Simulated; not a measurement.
## Electronic structure of C$_{4}$H$_{12}$N$_{2}$OW (SMILES C[N]=[W]([CH3])(=[O])[N](C)C) in real space

Input file:

```
crystal:
  periodic: [false, false, false]
  atoms:
    - {symbol: C, position_ang: [1.869230, -2.542996, -0.532689]}
    - {symbol: N, position_ang: [1.113613, -1.341672, -0.491995]}
    - {symbol: W, position_ang: [0.815289, 0.325746, -0.020835]}
    - {symbol: C, position_ang: [0.866431, 1.416440, -1.851669]}
    - {symbol: O, position_ang: [2.028121, 1.003005, 0.990893]}
    - {symbol: N, position_ang: [-0.980713, 0.477237, 0.702201]}
    - {symbol: C, position_ang: [-1.312879, 1.585204, 1.577546]}
    - {symbol: C, position_ang: [-2.042298, -0.500497, 0.612754]}
    - {symbol: H, position_ang: [2.802307, -2.468576, 0.036966]}
    - {symbol: H, position_ang: [2.120093, -2.796826, -1.568372]}
    - {symbol: H, position_ang: [1.285030, -3.375983, -0.125939]}
    - {symbol: H, position_ang: [1.854090, 1.341805, -2.314040]}
    - {symbol: H, position_ang: [0.655733, 2.474567, -1.666831]}
    - {symbol: H, position_ang: [0.128549, 1.025728, -2.556714]}
    - {symbol: H, position_ang: [-0.478645, 2.284565, 1.659048]}
    - {symbol: H, position_ang: [-1.556613, 1.228472, 2.586173]}
    - {symbol: H, position_ang: [-2.181086, 2.132677, 1.191220]}
    - {symbol: H, position_ang: [-2.946509, -0.046660, 0.188517]}
    - {symbol: H, position_ang: [-2.299135, -0.890641, 1.606415]}
    - {symbol: H, position_ang: [-1.740609, -1.331603, -0.022630]}
basis:
  gaussian: {orbitals: def2-TZVPP}
hamiltonian: {xc: pbe0, dispersion: d4}
output: {orbitals: {seedname: orbitals}}
```

Command:

```sh
dft run in.yaml --threads 4 --pin off --events-out ev --progress --plain --max-ram 66560MiB --backend cuda --devices 0, --max-vram 37GiB
```

Geometry: PBE0-D4/def2-TZVP; core potentials replace the inner electrons of W.

The calculation used an electronic-structure code, RKS PBE0-D4/def2-TZVPP.

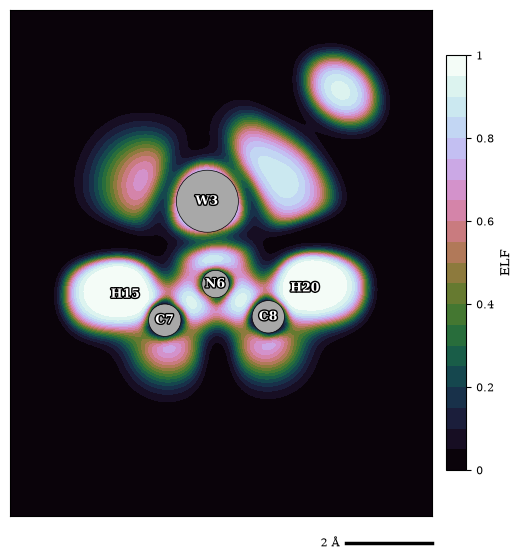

Figure 1. Electron localisation function on the plane of atoms N6, C7 and H15. Grey discs cover the atomic cores.

Q: What do the fields say about this system?

A: Atoms in the plane: W, N, C and H. C–N (1.45 Å): the ELF peaks at about 0.90 between the atoms; a shared electron pair. C–H (1.09 Å): the ELF climbs to about 1 towards the hydrogen, as it does in any bond to H; a covalent bond by its length. W–N (1.94 Å): the ELF peaks at about 0.90 in the valence shell of N, 0.6 Å from its nucleus, and is about 0.30 at the midpoint.

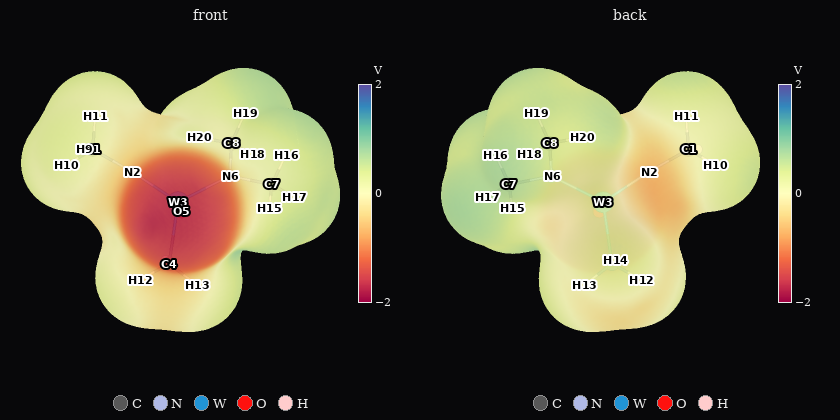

Figure 2. The electrostatic potential painted on the density surface at 0.001 e/bohr³, seen from the front and from behind; red is negative and blue positive.

Q: Which sites attract a positive test charge, and which a negative one?

A: A positive charge is drawn to the negative regions and a negative charge to the positive ones. The most negative region (about −1.7 V) lies over O5, the most positive (about +0.7 V) over W3, C7, H17 and H18. O5 is a likely acceptor of a hydrogen bond.

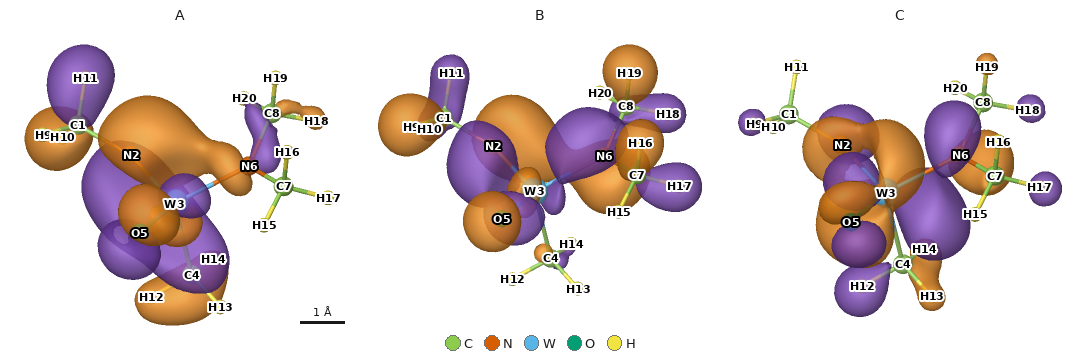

Figure 3. Three frontier orbitals at ±0.08 Å⁻³ᐟ² (orange and purple are the two phases), in no order.

Q: Order the three orbitals by energy and name them.

A: A is the HOMO−1 (−7.36 eV). Its weight (Hirshfeld) is mainly on N2 (about 35 %), W3 (about 20 %), O5 (about 10 %), C4 (about 10 %) and C1 (about 5 %). B is the HOMO (−6.84 eV). By Hirshfeld shares it lies mainly on N2 (about 30 %), N6 (about 25 %), W3 (about 10 %) and O5 (about 10 %). C is the LUMO (−0.83 eV). It lies mainly on W3 (about 55 %), N6 (about 15 %) and N2 (about 5 %).

Q: What is the HOMO–LUMO gap?

A: 6.01 eV between the orbital energies.

Cost: the PBE0-D4/def2-TZVPP single point behind this (20 atoms in its input) took 4.8 s of wall time on one NVIDIA H100 GPU, with 4 threads of AMD EPYC 7R13. The host and GPU were shared with other jobs. The program was a development build.
